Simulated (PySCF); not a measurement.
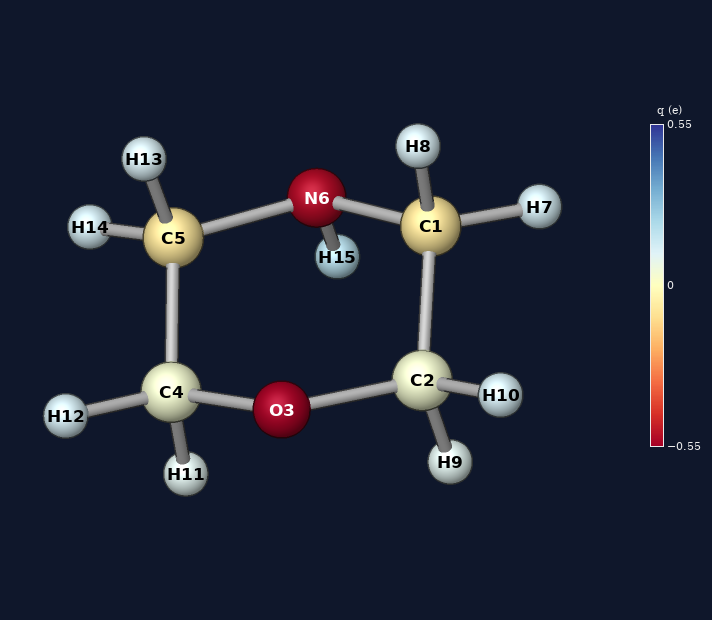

Atoms are coloured by their Mulliken charges. The computed structure is the end point of a PBE0-D3(BJ)/def2-SVP optimisation. No frequency run is at hand to confirm it as a minimum. Method: PBE0/pcSseg-1 in acetonitrile (IEF-PCM) (PySCF 2.14.0).

Give the Mulliken charges atom by atom.

| atom | value (e) |
| --- | --- |
| C1 | −0.08 |
| C2 | 0.04 |
| O3 | −0.54 |
| C4 | 0.04 |
| C5 | −0.08 |
| N6 | −0.52 |
| H7 | 0.13 |
| H8 | 0.12 |
| H9 | 0.10 |
| H10 | 0.13 |
| H11 | 0.10 |
| H12 | 0.13 |
| H13 | 0.12 |
| H14 | 0.13 |
| H15 | 0.19 |

Mulliken values depend strongly on the basis set and can even reverse the polarity of a bond.

Timing: the PBE0/pcSseg-1 NMR shielding run behind this (15 atoms in its input) took 22 s on one thread of Arm Neoverse N1, with a peak memory of 0.85 GiB. The host was shared with other jobs, which can slow a run.
